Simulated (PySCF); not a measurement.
# C$_{5}$H$_{5}$N$_{2}$Si (doublet): what the fields show

```xyz
13

C     3.0605   -0.0650    0.5525
C     2.0692   -0.1720   -0.1198
Si    0.5324   -0.3067   -1.1380
C    -0.8285    0.6450   -0.2051
C    -1.1328    1.9162   -0.6685
N    -1.3500    2.9531   -1.1262
N    -1.4075    0.1988    0.8825
C    -1.7741   -0.9371    1.3004
H     3.9302    0.0266    1.1377
H     0.1207   -1.7165   -1.1787
H     0.7048    0.3010   -2.4542
H    -2.0401   -1.0345    2.3404
H    -1.8892   -1.8084    0.6593
```

Geometry: GFN2-xTB.

These are results of PySCF 2.14.0, density-fitted response routines, UKS B3LYP, pcH-1 on C H N Si, non-relativistic, mean-field spin-orbit, GIAO, not measurements.

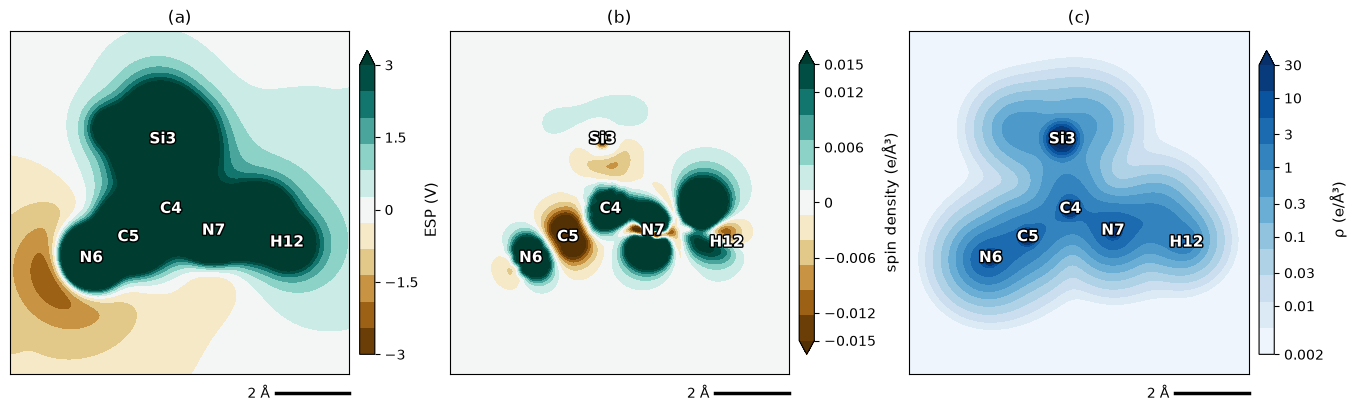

Figure 1. (a) molecular electrostatic potential; (b) spin density; (c) total electron density on the plane of atoms Si3, C4 and C5.

Q: Read the bonding off the picture.

A: The section cuts through Si, C, N and H sites.
C–N (1.15 Å): the density is about 3.5 e/Å³ at the midpoint.
C–N (1.31 Å): ρ is about 2.5 e/Å³ halfway.
C–C (1.39 Å): the density is about 2 e/Å³ at the midpoint.
The unpaired spin (1 electron) lies mostly on C4 (about 0.3), C8 (about 0.2), N6 (about 0.2) and N7 (about 0.2), in electrons by Hirshfeld's partition.
In this plane, outside the dense part of the molecule, the potential is most negative (−2.3 V) near N6.

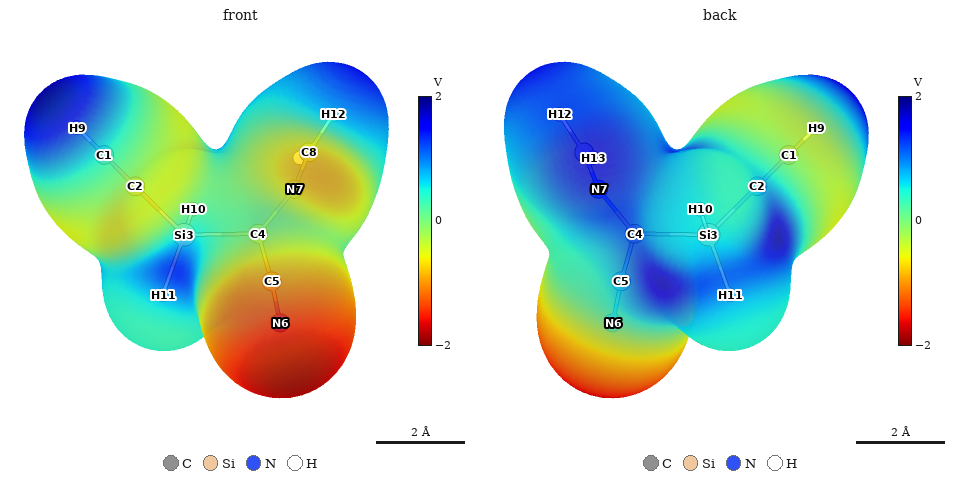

Figure 2. The electrostatic potential painted on the density surface at 0.002 e/bohr³, seen from the front and from behind; the colour scale runs from red (negative) to blue (positive).

Q: Describe the electrostatic potential map.

A: The most negative region (about −1.9 V) lies over N6, the most positive (about +1.9 V) over H9. N6 is a likely acceptor of a hydrogen bond.

Time and hardware: the PySCF run behind this (13 atoms in its input) took 62 s on one thread of Intel Xeon Platinum 8581C, with a peak memory of 1 GiB. The host was shared with other jobs, which can slow a run.
